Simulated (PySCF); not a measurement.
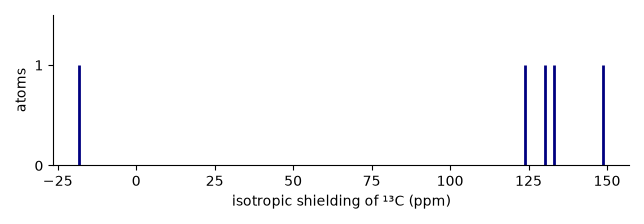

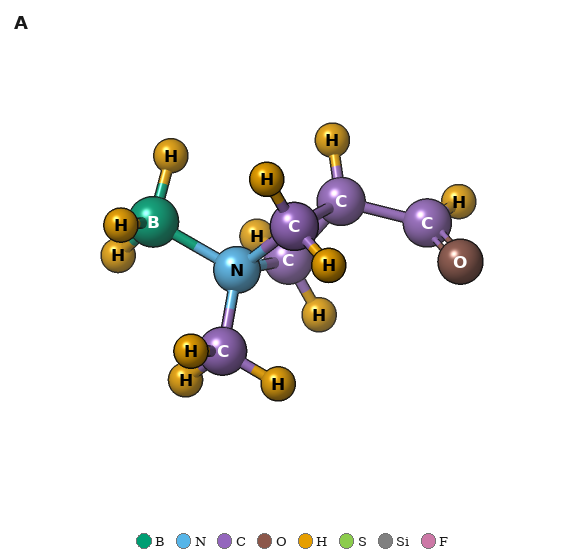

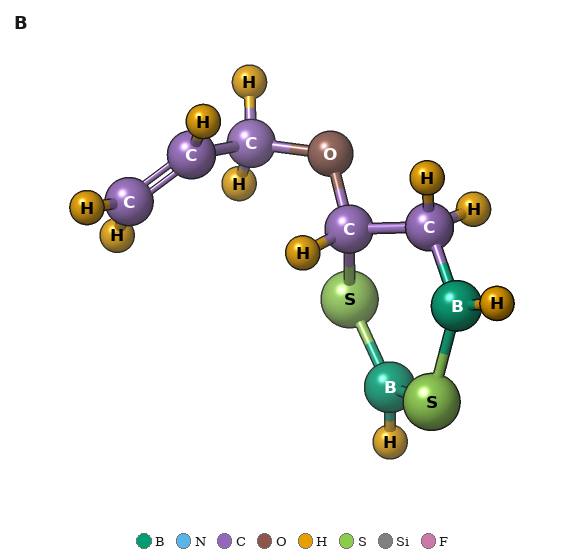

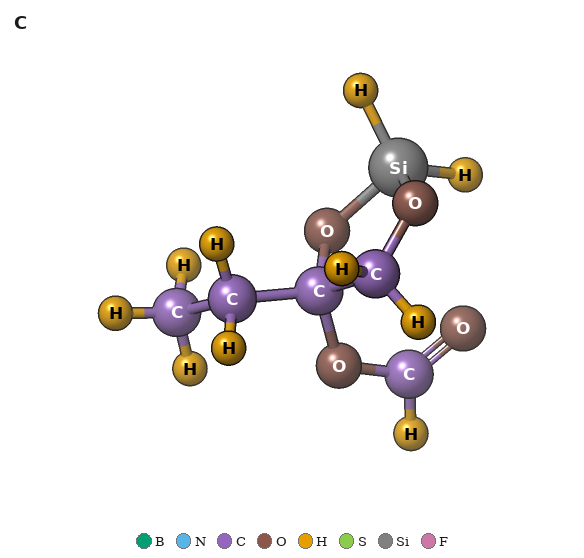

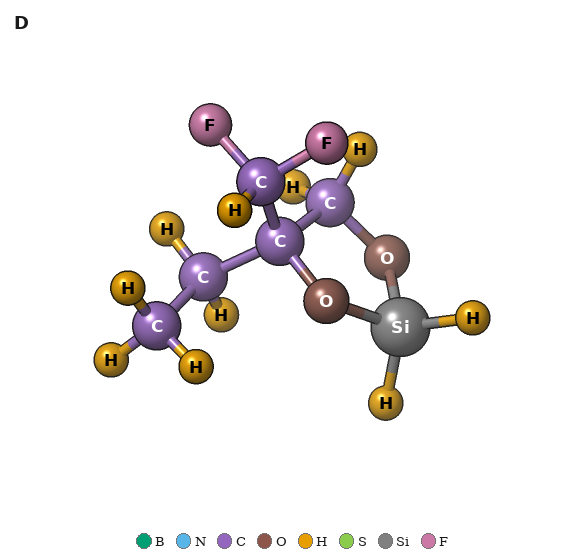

The sticks are computed shieldings of one of the molecules, for one fixed geometry (GFN2-xTB) with near-equal lines merged to their mean. Low shielding means a high chemical shift. Method: GIAO PBE0/pcSseg-1 NMR shielding, non-relativistic, gas phase (PySCF 2.14.0).

Which molecule gives this pattern?

A, `[BH3-][N@+]1(C)C[C@@H](C=O)C1`. Its 5 C atoms give lines at −18.1, 124.0, 130.4, 133.2, 148.8 ppm.

The geometry is semi-empirical. Around B, Si such bond lengths and angles can be off by a tenth of an ångström or more and by several degrees, and values that hang on the shape move with them.

Cost: 4 timed runs behind this (PBE0/pcSseg-1 NMR shielding; inputs of 20 atoms) took 93 s to 2.4 min of wall time each, on one thread of Intel Xeon at 2.5 GHz. The hosts were shared with other jobs, which can slow a run.
